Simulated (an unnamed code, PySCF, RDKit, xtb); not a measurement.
# C4H11ClSi: a search for the lowest isomer

Given the formula C4H11ClSi and nothing else, which arrangement of the atoms is the most stable in the gas at 298.15 K, and what are its properties?

The funnel: GFN2-xTB relaxations, single points with a density functional, relaxations at B3LYP/6-31G*, harmonic vibrations, and a last energy at a higher level. All values are calculated.

5 further runs of the same task are left out: 5 set aside as unsound or not needed.

### 1 Drawing up candidates

All bonding patterns within simple valence rules are listed by program: one Lewis structure each, at most two rings and one unusual centre or charged pair. O–O, O–halogen and N–halogen bonds and N–N–N chains are not drawn. That gives 35 candidates.

c004 CC(C)([SiH3])CCl; c006 CC(C)[SiH2]CCl; c090 C[SiH2][C@H](C)CCl; c094 CC[SiH2][C@H](C)Cl; c115 [CH2+][Si-](C)(C)(C)Cl; c132 CC(C)C[SiH2]Cl; c146 C[SiH](C)CCCl; c157 C[C@H]([SiH3])CCCl; c169 C[SiH2]C(C)(C)Cl; c205 CCCC[SiH2]Cl; c284 CC[Si@H](C)CCl; c301 CCC[SiH2]CCl; c385 CCC[Si@H](C)Cl; c393 CC[C@](C)([SiH3])Cl; c443 CC[SiH](Cl)CC; c471 CCC[C@H]([SiH3])Cl; c494 C[SiH2]C[C@H](C)Cl; c524 CC[SiH2]CCCl; c525 C[C@H](C[SiH3])CCl; c579 CC[C@H]([SiH3])CCl; c587 C[C@H](Cl)[C@@H](C)[SiH3]; c593 [SiH3]CCCCCl; c606 CC[C@H](Cl)[SiH2]C; c614 C[C@H](Cl)CC[SiH3]; c627 C[C@H]([SiH3])[C@H](C)Cl; c634 CC[C@H](Cl)C[SiH3]; c643 C[Si](C)(C)CCl; c722 CC[C@H](C)[SiH2]Cl; c765 CC(C)[Si@H](C)Cl; c806 CC(C)[C@H]([SiH3])Cl; c808 C[C@H](Cl)[SiH](C)C; c848 CC(C)(C)[SiH2]Cl; c882 CC(C)(Cl)C[SiH3]; c888 CC[Si](C)(C)Cl; c952 C[SiH2]CCCCl.

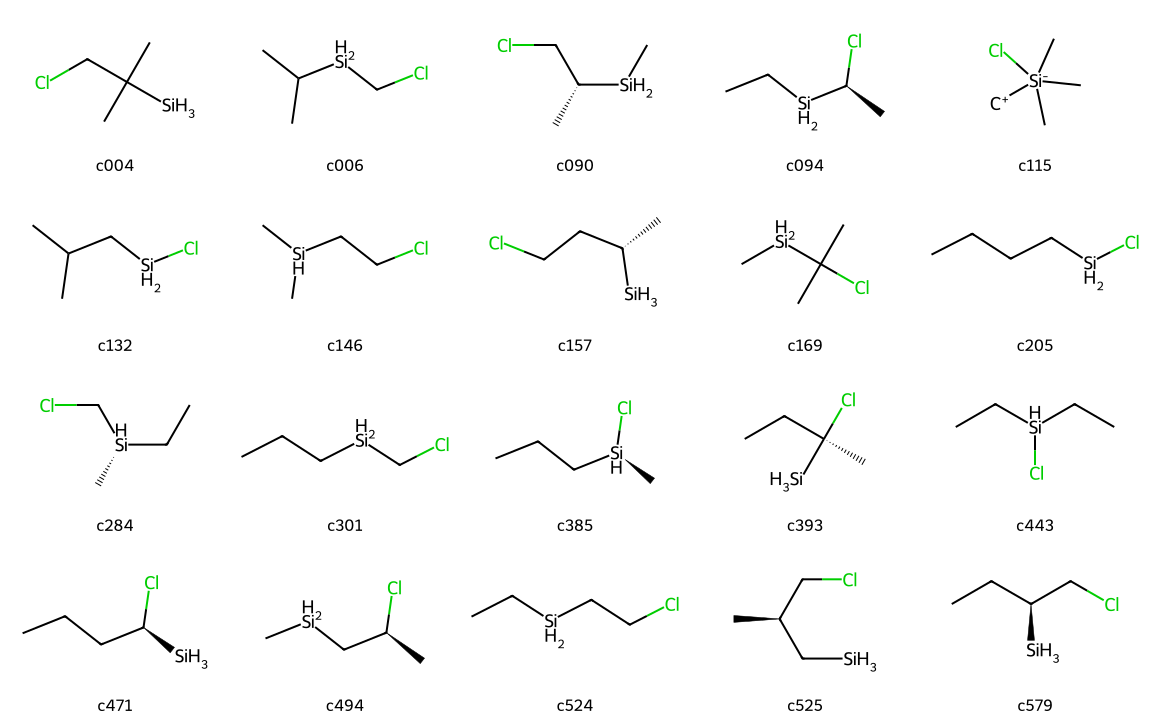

Structural formulas of the candidates (the first 20).

Candidates are built by distance geometry, with a force field where one applies, in up to four conformers (letters a to d).

### 2 Search with GFN2-xTB

All 95 starts are relaxed the same way. One of them, c284b (enumerated, embedded by distance geometry and MMFF94), in full:

Contents of start.xyz:

```xyz
17
c284b
C     -2.350602     0.082207     0.136106
C     -1.145969    -0.912293     0.000005
C     -0.488824    -0.116562    -2.882891
C      1.610098    -1.510687    -1.099889
Cl     1.086936    -3.112575    -1.739808
Si     0.166321    -0.335808    -1.159124
H     -2.001202     1.028091     0.558365
H     -2.829804     0.290110    -0.761442
H     -3.072418    -0.316560     0.883092
H     -0.710134    -1.092344     1.000197
H     -1.535024    -1.881899    -0.356260
H      0.669981     0.993768    -0.689339
H     -0.892708    -0.996557    -3.281284
H      0.306766     0.195420    -3.584924
H     -1.233638     0.637868    -2.884258
H      2.439359    -1.193420    -1.794646
H      2.026785    -1.657876    -0.145890
```

On the command line:

```bash
xtb start.xyz --gfn 2 --opt
```

What it wrote, cut to the lines that bear on the results:

```text
* xtb version 6.7.1
[...]
          :  # basis functions                  47          :
[...]
          :  # electrons                        38          :
[...]
          :  Hamiltonian                  GFN2-xTB          :
[...]
          :  net charge                          0          :
          :  unpaired electrons                  0          :
[...]
   *** convergence criteria satisfied after 15 iterations ***
[...]
   *** GEOMETRY OPTIMIZATION CONVERGED AFTER 7 ITERATIONS ***
[...]
   *** convergence criteria satisfied after 3 iterations ***
[...]
         ::                     SUMMARY                     ::
         :::::::::::::::::::::::::::::::::::::::::::::::::::::
         :: total energy             -20.432971285773 Eh    ::
         :: gradient norm              0.000531558299 Eh/a0 ::
         :: HOMO-LUMO gap              5.810779017197 eV    ::
         ::.................................................::
         :: SCC energy               -20.664855766913 Eh    ::
         :: -> isotropic ES            0.023575618945 Eh    ::
         :: -> anisotropic ES          0.003724840019 Eh    ::
         :: -> anisotropic XC          0.007907632624 Eh    ::
         :: -> dispersion             -0.011467525862 Eh    ::
         :: repulsion energy           0.231884481140 Eh    ::
         :: add. restraining           0.000000000000 Eh    ::
         :: total charge              -0.000000000000 e     ::
         :::::::::::::::::::::::::::::::::::::::::::::::::::::
[...]
        19        2.0000           -0.3875187             -10.5449 (HOMO)
        20                         -0.1739765              -4.7341 (LUMO)
[...]
          | TOTAL ENERGY              -20.432971285773 Eh   |
          | GRADIENT NORM               0.000531558299 Eh/α |
          | HOMO-LUMO GAP               5.810779017197 eV   |
           -------------------------------------------------
[...]
```

### 3 Distinct minima at GFN2-xTB

95 of the 95 relaxations converged; 2 ended on a minimum already found. 93 distinct structures remain, the lowest 22 here:

| label | start | SMILES after | spin | energy (kcal/mol) |
| --- | --- | --- | --- | --- |
| c132c | drawn | CC(C)C[SiH2]Cl | singlet | 0.0 |
| c132a | drawn | CC(C)C[SiH2]Cl | singlet | 0.1 |
| c132b | drawn | CC(C)C[SiH2]Cl | singlet | 0.5 |
| c848a | drawn | CC(C)(C)[SiH2]Cl | singlet | 0.7 |
| c205a | drawn | CCCC[SiH2]Cl | singlet | 1.7 |
| c205b | drawn | CCCC[SiH2]Cl | singlet | 1.7 |
| c722c | drawn | CC[C@H](C)[SiH2]Cl | singlet | 2.1 |
| c722b | drawn | CC[C@H](C)[SiH2]Cl | singlet | 2.2 |
| c205c | drawn | CCCC[SiH2]Cl | singlet | 2.3 |
| c722a | drawn | CC[C@H](C)[SiH2]Cl | singlet | 2.9 |
| c385c | drawn | CCC[Si@H](C)Cl | singlet | 7.4 |
| c385a | drawn | CCC[Si@H](C)Cl | singlet | 7.5 |
| c385b | drawn | CCC[Si@H](C)Cl | singlet | 7.6 |
| c765c | drawn | CC(C)[Si@H](C)Cl | singlet | 7.9 |
| c765a | drawn | CC(C)[Si@H](C)Cl | singlet | 8.0 |
| c765b | drawn | CC(C)[Si@H](C)Cl | singlet | 8.2 |
| c443b | drawn | CC[SiH](Cl)CC | singlet | 9.7 |
| c443c | drawn | CC[SiH](Cl)CC | singlet | 9.8 |
| c443a | drawn | CC[SiH](Cl)CC | singlet | 9.9 |
| c888a | drawn | CC[Si](C)(C)Cl | singlet | 14.1 |
| c888b | drawn | CC[Si](C)(C)Cl | singlet | 14.3 |
| c882a | drawn | CC(C)(Cl)C[SiH3] | singlet | 25.3 |

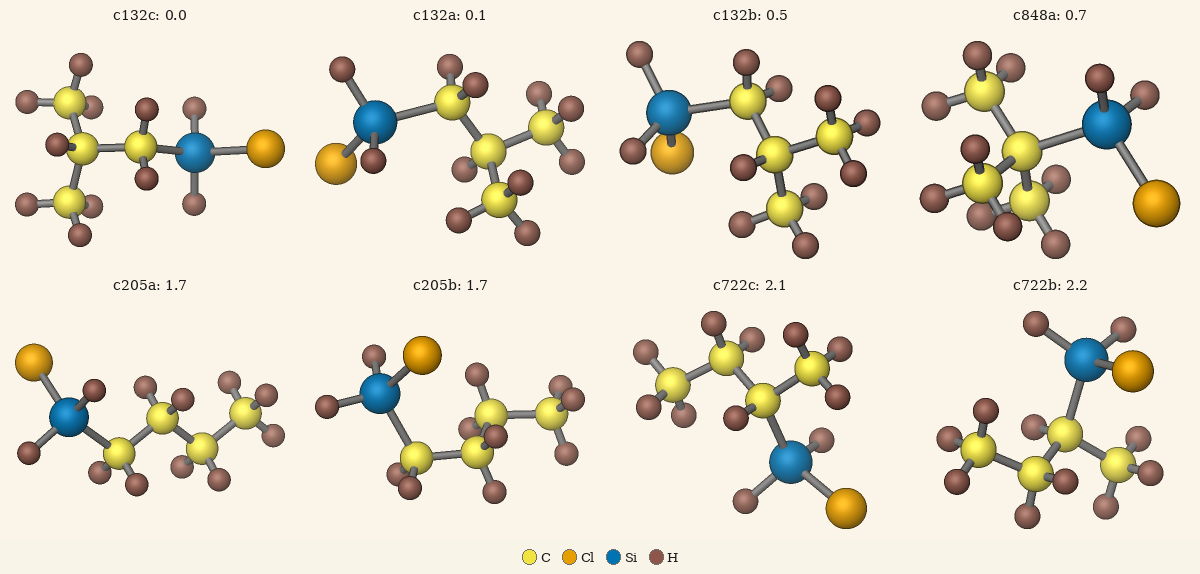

The 8 lowest minima that did not fall apart, with their GFN2-xTB energies in kcal/mol.

### 4 Second filter: single points

A choice of the minima (the low ones first, few conformers of a pattern, up to a cap) and the lowest that fell apart get a single point at r2SCAN-D4/def2-SVP on the tight-binding geometry, and one at HF/STO-3G for comparison. The lowest singlets are also tried as triplets at the same geometry (label ending in t). Within 30 kcal/mol but not screened, among others: c132b, c205c, c722a, c385b, c765b, c443a, c882b, c393b, c634a, c393a and 13 more. The first, c132c:

Contents of input.yaml:

```yaml
crystal:
  periodic: [false, false, false]
  atoms:
    - symbol: C
      position_ang: [-1.148118, -2.897441, -1.438081]
    - symbol: C
      position_ang: [-0.254731, -1.815450, -0.840054]
    - symbol: C
      position_ang: [-1.077093, -0.868595, 0.028205]
    - symbol: C
      position_ang: [0.518333, -1.058935, -1.924965]
    - symbol: Cl
      position_ang: [0.842618, 0.769158, -4.467054]
    - symbol: Si
      position_ang: [-0.494960, -0.083541, -3.206836]
    - symbol: H
      position_ang: [-1.950813, -2.450290, -2.019030]
    - symbol: H
      position_ang: [-1.592200, -3.500739, -0.649158]
    - symbol: H
      position_ang: [-0.574729, -3.553896, -2.088298]
    - symbol: H
      position_ang: [0.484120, -2.307968, -0.194446]
    - symbol: H
      position_ang: [-1.885100, -0.427083, -0.549681]
    - symbol: H
      position_ang: [-1.511595, -1.406317, 0.868248]
    - symbol: H
      position_ang: [-0.454875, -0.067632, 0.420407]
    - symbol: H
      position_ang: [1.207640, -0.365956, -1.433134]
    - symbol: H
      position_ang: [1.148791, -1.776718, -2.458298]
    - symbol: H
      position_ang: [-1.356659, -0.937266, -4.023228]
    - symbol: H
      position_ang: [-1.271753, 1.003686, -2.613932]
basis:
  gaussian: {orbitals: def2-SVP}
hamiltonian: {xc: {name: r2SCAN}, dispersion: d4}
scf: {lower_state_search: off}
```

On the command line:

```bash
dft run input.yaml --threads 2 --pin off --max-ram 4350MiB --events-out events.jsonl --progress --plain --runs-dir runs
```

What it wrote, cut to the lines that bear on the results:

```text
Warning: RAYON_NUM_THREADS=2 ignored (pool sized by the plan → 2); use --threads N
Functional definition: r2SCAN
  name "r2SCAN"
[...]
1661 factors; their error is unknown
[...]
mean field -24715.63756711 eV, -908.2829277304 hartree, gradient 3.3e-6 eV, S^2 0.000000; 0 other end points of the search recorded, 0 dependent functions left out
reference -24715.63757835 eV, -908.2829281434 hartree; 33, 33 occupied and 114, 114 virtual orbitals, 1661 factors
Total energy: -24715.74887938 eV, -908.2870183810 hartree
Checks for a lower state left out: stability, starts, cluster_reference, orbital_swaps, neighbouring_geometries, increment
```

Wall time 3.9 s (2 threads of Arm Neoverse V2, shared host).

Relative energies in kcal/mol, each column from its lowest structure that stays in one piece:

| label | SMILES | spin | GFN2-xTB | HF/STO-3G | r2SCAN-D4/def2-SVP |
| --- | --- | --- | --- | --- | --- |
| c888b | CC[Si](C)(C)Cl | singlet | 14.3 | 0.0 | 0.0 |
| c888a | CC[Si](C)(C)Cl | singlet | 14.1 | 0.1 | 0.4 |
| c385a | CCC[Si@H](C)Cl | singlet | 7.5 | 11.0 | 11.2 |
| c385c | CCC[Si@H](C)Cl | singlet | 7.4 | 12.1 | 11.6 |
| c765a | CC(C)[Si@H](C)Cl | singlet | 8.0 | 13.1 | 11.7 |
| c765c | CC(C)[Si@H](C)Cl | singlet | 7.9 | 12.9 | 11.8 |
| c443c | CC[SiH](Cl)CC | singlet | 9.8 | 13.3 | 13.6 |
| c443b | CC[SiH](Cl)CC | singlet | 9.7 | 13.4 | 13.9 |
| c132a | CC(C)C[SiH2]Cl | singlet | 0.1 | 23.1 | 20.8 |
| c848a | CC(C)(C)[SiH2]Cl | singlet | 0.7 | 25.7 | 21.8 |
| c205a | CCCC[SiH2]Cl | singlet | 1.7 | 22.1 | 22.0 |
| c205b | CCCC[SiH2]Cl | singlet | 1.7 | 23.2 | 22.1 |
| c132c | CC(C)C[SiH2]Cl | singlet | 0.0 | 24.0 | 22.2 |
| c722b | CC[C@H](C)[SiH2]Cl | singlet | 2.2 | 25.2 | 22.8 |
| c722c | CC[C@H](C)[SiH2]Cl | singlet | 2.1 | 25.1 | 23.6 |
| c882a | CC(C)(Cl)C[SiH3] | singlet | 25.3 | 60.2 | 52.8 |
| c888bt | CC[Si](C)(C)Cl | triplet | – | – | 178.1 |
| c385at | CCC[Si@H](C)Cl | triplet | – | – | 180.8 |

Measured from c888b, GFN2-xTB misplaces c882a by 42 kcal/mol against r2SCAN-D4/def2-SVP, so minima dropped on its energies alone could hide the lowest isomer.

### 5 Third filter: density-functional geometries

6 candidates are relaxed at B3LYP/6-31G* (chosen among the lowest in one piece). The first, c888b:

Contents of input.yaml:

```yaml
crystal:
  periodic: [false, false, false]
  atoms:
    - symbol: C
      position_ang: [-2.602290, 0.921884, -1.097271]
    - symbol: C
      position_ang: [-1.334373, 1.380462, -1.813542]
    - symbol: C
      position_ang: [0.493756, -0.606242, -0.184622]
    - symbol: C
      position_ang: [1.548340, 0.696218, -2.832553]
    - symbol: Cl
      position_ang: [-0.734271, -1.541387, -2.983171]
    - symbol: Si
      position_ang: [0.017936, 0.031068, -1.915948]
    - symbol: H
      position_ang: [-3.025077, 0.049686, -1.590192]
    - symbol: H
      position_ang: [-3.352092, 1.711022, -1.097939]
    - symbol: H
      position_ang: [-2.387546, 0.658986, -0.064282]
    - symbol: H
      position_ang: [-0.939255, 2.260186, -1.303721]
    - symbol: H
      position_ang: [-1.600513, 1.704045, -2.821633]
    - symbol: H
      position_ang: [1.275138, -1.358580, -0.244807]
    - symbol: H
      position_ang: [-0.356013, -1.060857, 0.316624]
    - symbol: H
      position_ang: [0.859006, 0.197534, 0.447071]
    - symbol: H
      position_ang: [1.299158, 1.017947, -3.839382]
    - symbol: H
      position_ang: [1.983420, 1.544424, -2.314110]
    - symbol: H
      position_ang: [2.315762, -0.067602, -2.915295]
basis:
  gaussian:
    orbitals: 6-31G_st_-spherical.json
hamiltonian:
  xc: {name: B3LYP}
scf:
  lower_state_search: off
relax:
  f_tol: 0.003
```

The basis set 6-31G* is read from a file made from the Basis Set Exchange's data (not shown).

On the command line:

```bash
dft run input.yaml --threads 2 --pin off --max-ram 4350MiB --events-out events.jsonl --progress --plain --runs-dir runs
```

What it wrote:

```text
Warning: RAYON_NUM_THREADS=2 ignored (pool sized by the plan → 2); use --threads N
The last accepted step is kept in runs//last_step.txt (removed where the run ends without a failure and the disk answers)
Functional definition: B3LYP
  name "B3LYP"
  parameter a0 = 0.2
  parameter ax = 0.72
  parameter ac = 0.81
  exchange = (1 - a0 - ax)*slater_x + ax*b88_x + a0*exact_x
  correlation = (1 - ac)*vwn_rpa_c + ac*lyp_c
these checks for a lower state are left out or cut short: stability, starts, cluster_reference, orbital_swaps, neighbouring_geometries, increment
1399 factors; integrals over basis functions are off by at most 4.1e-4 eV
mean field evaluation 1: about -24717.9272 eV, gradient 7.2e1 eV
mean field evaluation 2: about -24713.6167 eV, gradient 8.0e1 eV
mean field evaluation 4: about -24730.2433 eV, gradient 2.3e0 eV
mean field evaluation 8: about -24730.2905 eV, gradient 1.7e-1 eV
mean field evaluation 16: about -24730.2906 eV, gradient 6.0e-6 eV
mean field -24730.29061753 eV, -908.8214174011 hartree, gradient 6.2e-6 eV, S^2 0.000000; 0 other end points of the search recorded, 0 dependent functions left out
the calculation of the forces begins
reference -24730.29086261 eV, -908.8214264079 hartree; 33, 33 occupied and 81, 81 virtual orbitals, 1399 factors
relax step   1: F+E_penalty+E_count = -24730.29061753 eV  Δ(F+E_penalty+E_count) = +0.000e0 eV  max|allowed force component| = 1.330e0 eV/Å  Δτ_max = 0.0000 Å  (15 SCF iters, accepted)
these checks for a lower state are left out or cut short: stability, starts, cluster_reference, orbital_swaps, neighbouring_geometries, increment
1399 factors; integrals over basis functions are off by at most 4.2e-4 eV
mean field -24730.36749325 eV, -908.8242425317 hartree, gradient 1.3e-6 eV, S^2 0.000000; 0 other end points of the search recorded, 0 dependent functions left out
the calculation of the forces begins
reference -24730.36773994 eV, -908.8242515975 hartree; 33, 33 occupied and 81, 81 virtual orbitals, 1399 factors
relax step   2: F+E_penalty+E_count = -24730.36749325 eV  Δ(F+E_penalty+E_count) = -7.688e-2 eV  max|allowed force component| = 2.624e-1 eV/Å  Δτ_max = 0.0538 Å  (19 SCF iters, accepted)
these checks for a lower state are left out or cut short: stability, starts, cluster_reference, orbital_swaps, neighbouring_geometries, increment
1399 factors; integrals over basis functions are off by at most 4.3e-4 eV
mean field evaluation 32: about -24730.3726 eV, gradient 1.4e-6 eV
mean field -24730.37262309 eV, -908.8244310500 hartree, gradient 1.4e-6 eV, S^2 0.000000; 0 other end points of the search recorded, 0 dependent functions left out
the calculation of the forces begins
reference -24730.37286988 eV, -908.8244401193 hartree; 33, 33 occupied and 81, 81 virtual orbitals, 1399 factors
relax step   3: F+E_penalty+E_count = -24730.37262309 eV  Δ(F+E_penalty+E_count) = -5.130e-3 eV  max|allowed force component| = 7.446e-2 eV/Å  Δτ_max = 0.0251 Å  (19 SCF iters, accepted)
[... 5 lines left out ...]
relax step   4: F+E_penalty+E_count = -24730.37306117 eV  Δ(F+E_penalty+E_count) = -4.381e-4 eV  max|allowed force component| = 9.331e-3 eV/Å  Δτ_max = 0.0066 Å  (12 SCF iters, accepted)
[... 5 lines left out ...]
relax step   5: F+E_penalty+E_count = -24730.37310999 eV  Δ(F+E_penalty+E_count) = -4.882e-5 eV  max|allowed force component| = 5.158e-3 eV/Å  Δτ_max = 0.0047 Å  (12 SCF iters, accepted)
[... 5 lines left out ...]
relax step   6: F+E_penalty+E_count = -24730.37312731 eV  Δ(F+E_penalty+E_count) = -1.732e-5 eV  max|allowed force component| = 3.177e-3 eV/Å  Δτ_max = 0.0053 Å  (11 SCF iters, accepted)
[... 5 lines left out ...]
relax step   7: F+E_penalty+E_count = -24730.37298275 eV  Δ(F+E_penalty+E_count) = +1.446e-4 eV  max|allowed force component| = 3.902e-2 eV/Å  Δτ_max = 0.0050 Å  (12 SCF iters, rejected (line search))
these checks for a lower state are left out or cut short: stability, starts, cluster_reference, orbital_swaps, neighbouring_geometries, increment
1399 factors; integrals over basis functions are off by at most 4.2e-4 eV
mean field -24730.37313085 eV, -908.8244497096 hartree, gradient 1.1e-6 eV, S^2 0.000000; 0 other end points of the search recorded, 0 dependent functions left out
the calculation of the forces begins
reference -24730.37337782 eV, -908.8244587856 hartree; 33, 33 occupied and 81, 81 virtual orbitals, 1399 factors
relax step   8: F+E_penalty+E_count = -24730.37313085 eV  Δ(F+E_penalty+E_count) = -3.538e-6 eV  max|allowed force component| = 3.609e-4 eV/Å  Δτ_max = 0.0019 Å  (11 SCF iters, accepted)
Total energy: -24730.37337782 eV, -908.8244587856 hartree
Atom 0 at    -2.624429     0.928668    -1.098904 Å, force    -0.000007     0.000060    -0.000028 eV/Å
Atom 1 at    -1.327870     1.355546    -1.809328 Å, force    -0.000143    -0.000036    -0.000013 eV/Å
Atom 2 at     0.507867    -0.602214    -0.192296 Å, force     0.000028     0.000014     0.000094 eV/Å
Atom 3 at     1.537391     0.703111    -2.822554 Å, force    -0.000067    -0.000150    -0.000014 eV/Å
Atom 4 at    -0.717153    -1.587832    -2.998223 Å, force     0.000117     0.000102     0.000081 eV/Å
Atom 5 at     0.035005     0.049041    -1.894891 Å, force    -0.000081    -0.000156     0.000017 eV/Å
Atom 6 at    -3.082419     0.065589    -1.593907 Å, force    -0.000097    -0.000000    -0.000361 eV/Å
Atom 7 at    -3.361486     1.740370    -1.097114 Å, force     0.000058    -0.000058     0.000015 eV/Å
Atom 8 at    -2.439737     0.651867    -0.054355 Å, force     0.000043    -0.000008     0.000030 eV/Å
Atom 9 at    -0.898375     2.236673    -1.307972 Å, force     0.000005    -0.000004     0.000102 eV/Å
Atom 10 at    -1.551628     1.677718    -2.835529 Å, force     0.000141    -0.000046     0.000194 eV/Å
Atom 11 at     1.281111    -1.374624    -0.267740 Å, force    -0.000056    -0.000090    -0.000025 eV/Å
Atom 12 at    -0.353554    -1.039587     0.323689 Å, force     0.000032     0.000250    -0.000064 eV/Å
Atom 13 at     0.901404     0.208541     0.434377 Å, force     0.000181     0.000055     0.000029 eV/Å
Atom 14 at     1.267383     1.038542    -3.829923 Å, force    -0.000046     0.000030     0.000041 eV/Å
Atom 15 at     1.978229     1.555463    -2.289714 Å, force    -0.000084     0.000055     0.000036 eV/Å
Atom 16 at     2.309346    -0.068078    -2.920390 Å, force    -0.000023    -0.000020    -0.000136 eV/Å
Dipole moment:     0.188888     0.434360     0.287166 e Å
Checks for a lower state left out: stability, starts, cluster_reference, orbital_swaps, neighbouring_geometries, increment
```

Wall time 28 s (2 threads of Arm Neoverse V2, shared host).

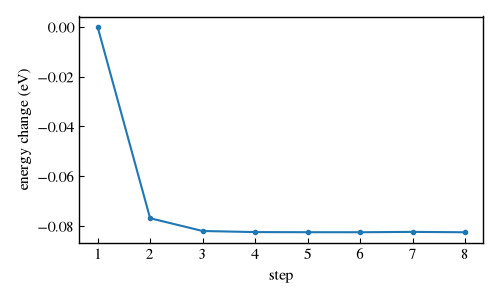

Energy along the run, all evaluated steps.

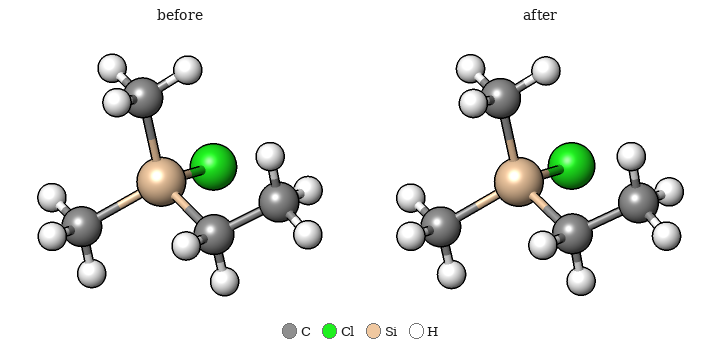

Before and after, at one scale.

After the run. Bond lengths: C1–C2 1.539 Å, C2–Si6 1.890 Å, C3–Si6 1.883 Å, C4–Si6 1.883 Å, Cl5–Si6 2.112 Å, C1–H7 1.095 Å, C1–H8 1.096 Å, C1–H9 1.096 Å, C2–H10 1.101 Å, C2–H11 1.099 Å, C3–H12 1.096 Å, C3–H13 1.095 Å, C3–H14 1.098 Å, C4–H15 1.096 Å, C4–H16 1.098 Å, C4–H17 1.096 Å. Some angles: C1–C2–Si6 115.9°, C2–Si6–C3 112.3°, C2–Si6–C4 111.0°, C2–Si6–Cl5 107.6°, C3–Si6–C4 111.4°, C3–Si6–Cl5 107.1°, C4–Si6–Cl5 107.2°, C1–C2–H10 109.9°, C1–C2–H11 109.9°, Si6–C2–H10 107.0°.

### 6 After refinement

| label | spin | r2SCAN-D4/def2-SVP (kcal/mol) | B3LYP/6-31G*, relaxed (kcal/mol) | time |
| --- | --- | --- | --- | --- |
| c888b | singlet | 0.0 | 0.0 | 28 s |
| c888a | singlet | 0.4 | 0.2 | 25 s |
| c385a | singlet | 11.2 | 9.8 | 37 s |
| c385c | singlet | 11.6 | 10.8 | 38 s |
| c765c | singlet | 11.8 | 11.3 | 39 s |
| c765a | singlet | 11.7 | 11.4 | 39 s |

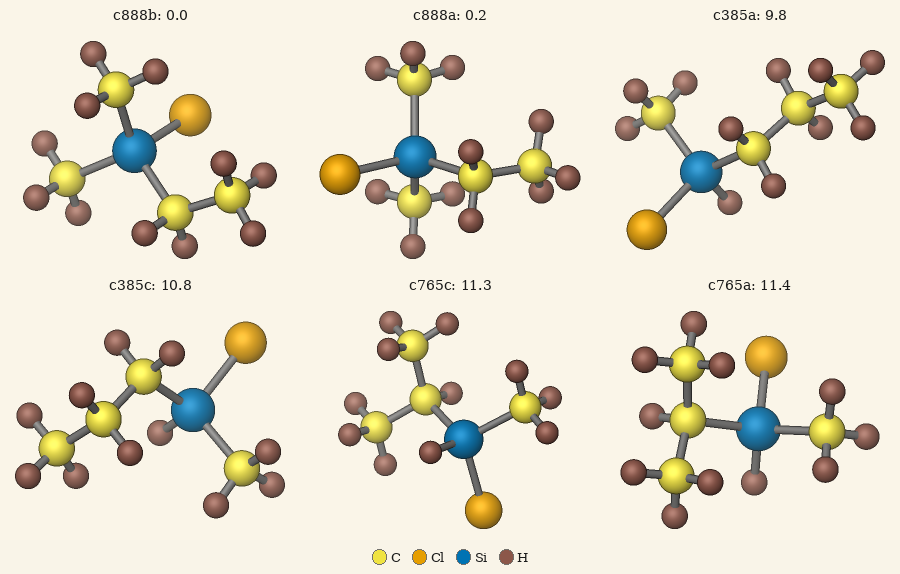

The relaxed structures, with energies at B3LYP/6-31G* in kcal/mol.

[end of part 1 of 3]
